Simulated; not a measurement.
# TaSi6: single-point calculation

The run: single-point calculation of TaSi6 (Pm-3m, 7 atoms in the cell). Method and program: DFT, PBE, plane waves, PAW, no spin polarisation.

The structure was made by a generator, so it may or may not be a known phase.

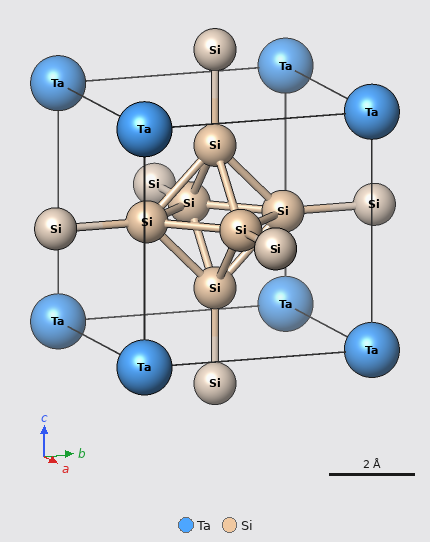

*The input geometry (ball-and-stick view of the cell of the calculation, seen slightly off an axis; neighbours outside the cell are drawn fainter). An atom can appear more than once, as a periodic image.*

The input
```yaml
crystal:
  lattice:
    - [5.7456616495, 0.0, 0.0]
    - [0.0, 5.7456616495, 0.0]
    - [0.0, 0.0, 5.7456616495]
  atoms:
    - { symbol: Ta, position: [0.0, 0.0, 0.0] }
    - { symbol: Si, position: [0.5, 0.5, 0.2008820609] }
    - { symbol: Si, position: [0.5, 0.5, 0.7991179391] }
    - { symbol: Si, position: [0.2008820609, 0.5, 0.5] }
    - { symbol: Si, position: [0.7991179391, 0.5, 0.5] }
    - { symbol: Si, position: [0.5, 0.2008820609, 0.5] }
    - { symbol: Si, position: [0.5, 0.7991179391, 0.5] }
basis:
  ecutwfc: 420
kpoints:
  mp_grid: { grid: [8, 8, 8] }
hamiltonian:
  xc: pbe
scf:
  occupations: { method: gaussian, width: 0.1 }
  eigensolver: { kind: davidson }
output:
  forces: true
  eigenvalues: true
  stress: true
```

Command:
```bash
dft run input.yaml --threads 1 --pin off --max-ram 2560MiB --backend cpu --events-out ev --progress --plain --runs-dir out
```

Output
```
Engine: dft, x86_64-unknown-linux-gnu
Pseudopotentials: kind: paw
Pseudopotential: Ta, paw, valence charge 13, recommended cutoff 420 eV (normal), Ta.paw
Pseudopotential: Si, paw, valence charge 4, recommended cutoff 420 eV (normal), Si.paw
Functional definition: PBE
  parameter kappa = 0.804
  parameter beta = 0.06672455060314922
  exchange = pbe_x(kappa = kappa, mu = beta*pi^2/3)
  correlation = pbe_c(beta = beta)
Crystal: 7 atoms, lattice volume = 189.679 Å³
Basis set: ecut = 420 eV, 3743 PW (Γ), exchange–correlation on 80×80×80 points (8 copies of the dense FFT grid, shifted against one another)
Bands: 26, of which v1, the nominal top of the filled ones, is band 19 counted from 1 (18 counted from 0)
Symmetry: 48 space group operations
Space group: Pm-3m (ITA 221), of the structure as read, at distance tolerance 5.7e-5 Å
k-points: 35 of 512
Non-local potential: Ta, projectors of the file, l = 0: 3, l = 1: 2, l = 2: 2, l = 3: 1
Non-local potential: Si, projectors of the file, l = 0: 2, l = 1: 2, l = 2: 2
PAW form: soft (Blöchl's): semilocal exchange-correlation on the pseudo side does not see the compensation charge
PAW one-centre angular grid: Ta, 590 points (default); XC on 64 Gauss nodes
PAW one-centre angular grid: Si, 110 points (default); XC on 64 Gauss nodes
Initial density: superposition of atomic densities (neutral atoms: chi_scale 0, normalization atom), corrected by the library's trained network
Initial wavefunctions: pseudopotential atomic-orbital guess
Functional: x = pbe(κ = 0.804, μ = 0.2195149727645171), c = pbe(β = 0.06672455060314922)
SCF iter   1: F=—  HF=-13734.771599 eV  |F-HF|=—  |Δ(HF+E_count)|=         —  Δρ=1.72e-2  dr2=2.36e0  ethr=1.77e-3  ⟨swp⟩=9.6  Hψ=4666  notcnv=0
preconditioner: auto → Kerker (q_TF=auto, 2.078 Å⁻¹)  [metal: Δε(μ)=0.006 eV  Ē_g=5.678 eV  σ=0.100 eV  W_gap=0.03  n_scr=26 (ndim 8)  ℏωp=14.5 eV  f_vac=0.000  D(μ)=9.36/eV (n_scr^D=80)]
SCF iter   2: F=—  HF=-13734.658554 eV  |F-HF|=—  |Δ(HF+E_count)|=   1.13e-1  Δρ=7.78e-3  dr2=4.56e-1  ethr=1.77e-3  ⟨swp⟩=2.2  Hψ=1772  notcnv=0  defer=2
iter 3 solved again at ethr=1.98e-5 eV; its pass at ethr=1.23e-3 eV (dr2=7.31e-3 eV) is discarded
SCF iter   3: F=—  HF=-13734.642942 eV  |F-HF|=—  |Δ(HF+E_count)|=   1.56e-2  Δρ=1.37e-3  dr2=1.25e-2  ethr=1.98e-5  ⟨swp⟩=5.5  Hψ=4114  notcnv=0  defer=1
eigensolver tolerance schedule calibrated: the retry pair's looser diagonalisation under-reported the residual by θ = 0.42 (0.23/decade); ethr = c·dr2/N_el runs at the constant in force after the calibration composes with the one it found (an armed cap, an earlier calibration), c = 1.9e-2
SCF iter   4: F=—  HF=-13734.645194 eV  |F-HF|=—  |Δ(HF+E_count)|=   2.25e-3  Δρ=1.36e-3  dr2=1.34e-2  ethr=6.30e-6  ⟨swp⟩=4.7  Hψ=2057  notcnv=0  defer=1
SCF iter   5: F=—  HF=-13734.644785 eV  |F-HF|=—  |Δ(HF+E_count)|=   4.09e-4  Δρ=7.17e-4  dr2=3.79e-3  ethr=6.30e-6  ⟨swp⟩=2.1  Hψ=1654  notcnv=0  defer=1
SCF iter   6: F=—  HF=-13734.644664 eV  |F-HF|=—  |Δ(HF+E_count)|=   1.21e-4  Δρ=1.56e-4  dr2=1.81e-4  ethr=1.91e-6  ⟨swp⟩=3.9  Hψ=1815  notcnv=0  defer=1
SCF iter   7: F=—  HF=-13734.644663 eV  |F-HF|=—  |Δ(HF+E_count)|=   9.16e-7  Δρ=2.17e-5  dr2=2.64e-6  ethr=9.10e-8  ⟨swp⟩=4.6  Hψ=2042  notcnv=0  defer=1
SCF iter   8: F=—  HF=-13734.644735 eV  |F-HF|=—  |Δ(HF+E_count)|=   7.19e-5  Δρ=9.66e-6  dr2=7.72e-7  ethr=1.33e-9  ⟨swp⟩=5.5  Hψ=2743  notcnv=0
SCF iter   9: F=-13734.644735 eV  HF=-13734.644735 eV  |F-HF|=8.02e-8  |Δ(HF+E_count)|=   2.22e-8  Δρ=3.25e-6  dr2=8.87e-8  ethr=3.89e-10  ⟨swp⟩=2.0  Hψ=1652  notcnv=0  defer=1
SCF 1 converged in 9 iterations: F = -13734.644735 eV  dr2 = 8.87e-8
  Residual-converged pass: ⟨swp⟩=4.0  Hψ=2150  notcnv=0  max |occ|·‖R‖ = 6.5e-6 eV (tolerance 6.7e-6 eV)  dr2=7.88e-8  dr2_onsite=8.38e-10  max |Δocc| = 3.6e-8
  greatest PAW one-centre occupation: 0.999 electrons in one spin orbital (limit 2), on the Ta atom at site 0 (counted from 0), in its partial waves of l = 0
```

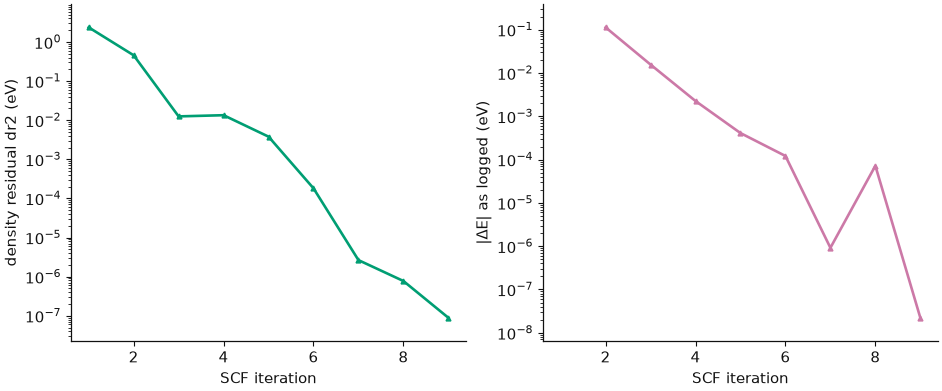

*Convergence of the self-consistent field: density residual dr2 and size of the energy change against the SCF iteration.*

The residual falls almost steadily, with no more than small rises.

```
SCF converged after 9 iterations
Free energy (F): -13734.644735 eV
Harris-Foulkes:  -13734.644735 eV  (|F-HF|=8.02e-8)
Internal energy: -13734.581970 eV  (E = F + TS)
E sigma→0 (E₀):  -13734.613352 eV
Entropy (-TS):   -0.062765 eV (-8.966 meV/atom)
Fermi energy:    5.118281 eV
--- Per-component energies (eV) ---
  E_band       = -302.235542
  E_kinetic    = 593.178044
  E_local      = -1484.654428  (includes V_loc(G=0)·N_el)
  E_nonlocal   = 170.726533
  E_hartree    = 505.977889
  E_xc         = -540.500156
  E_vxc        = -471.884855  (∫ρ·V_xc dr)
  E_paw        = -11468.626773  (= ΣΔE_a)
  E_vpaw       = -121.549752  (= ΣTr[D̂ρ^β])
  E_aug_tail   = 0.000212  (compensation charges beyond the density's cutoff)
  E_ewald      = -1510.683291
  E_smearing   = -0.062765  (= −TS)
  E_closure    = -0.000000  (closes the sum)
  Σ components = -13734.644735   (vs F -13734.644735, Δ=0.00e0)
--- Forces (eV/Å), atoms counted from 1 ---
  atom   1  Ta     0.00000000    -0.00000000     0.00000000
  atom   2  Si    -0.00000000     0.00000000    -0.00947515
  atom   3  Si     0.00000000    -0.00000000     0.00947515
  atom   4  Si    -0.00947515    -0.00000000     0.00000000
  atom   5  Si     0.00947515     0.00000000     0.00000000
  atom   6  Si     0.00000000    -0.00947515     0.00000000
  atom   7  Si    -0.00000000     0.00947515    -0.00000000
  max |Σ_I F_I| component: 4.34e-17 eV/Å
--- Stress (GPa, compression-positive) ---
        0.025628       0.000000       0.000000
        0.000000       0.025628       0.000000
        0.000000       0.000000       0.025628
  P = ⅓ Tr σ = 0.0256 GPa (0.256 kbar)
--- Band table (eV; the first three rows and the last of 35) ---
  k-point 0: bands = ["-64.4766", "-30.8418", "-30.8418", "-30.8418", "-8.0752", "-2.6728", "-2.6728", "-2.6728", "-2.5128", "-2.5128", "-1.1843", "2.7367", "2.7367", "2.7367", "3.7818", "4.9400", "4.9400", "4.9400", "5.0564", "5.0564", "5.3499", "5.3499", "5.3499", "5.6540", "5.6540", "5.6540"]
  k-point 1: bands = ["-64.4766", "-30.8418", "-30.8418", "-30.8418", "-8.0494", "-3.3461", "-2.6603", "-2.6603", "-2.5081", "-1.9493", "-0.9204", "2.5512", "2.5512", "2.7516", "3.6168", "4.5678", "4.9951", "4.9951", "5.0816", "5.3027", "5.3027", "5.3134", "5.4243", "5.8833", "6.0470", "6.0470"]
  k-point 2: bands = ["-64.4766", "-30.8418", "-30.8418", "-30.8418", "-7.9833", "-3.9743", "-2.6295", "-2.6295", "-2.4966", "-1.6872", "-0.1093", "2.2026", "2.2026", "2.7890", "3.3126", "4.2111", "4.8043", "4.8043", "5.1738", "5.2248", "5.7122", "5.7122", "5.7653", "6.1079", "6.5503", "6.8043"]
  k-point 34: bands = ["-64.4766", "-30.8418", "-30.8418", "-30.8418", "-7.4360", "-4.4214", "-4.4214", "-4.4214", "1.0060", "1.0060", "1.0060", "1.6451", "1.6451", "1.6451", "3.4953", "3.8162", "3.8162", "4.8472", "5.2103", "5.2103", "5.2103", "5.3774", "5.3774", "7.5021", "7.5021", "7.5021"]
```

Summary

- outcome: converged
- space group (tolerance 0.01 Å): Pm-3m (221)
- electrons treated: 37
- free energy: −13734.6447 eV
- Fermi energy: 5.118 eV
- gap on the k-point mesh: none (metallic)
- pressure: 0.03 GPa
- largest force (length of the vector): 0.009 eV/Å
- hardware: 1 thread of Intel Xeon @ 2.50GHz (Skylake/Cascade Lake), 16 GiB of memory available, shared host
- wall time: 15 s
- peak memory: 0.48 GiB

Remarks

Settings chosen away from the usual ones: scf.eigensolver.kind set to davidson. Spin–orbit coupling is left out, which matters for Ta.
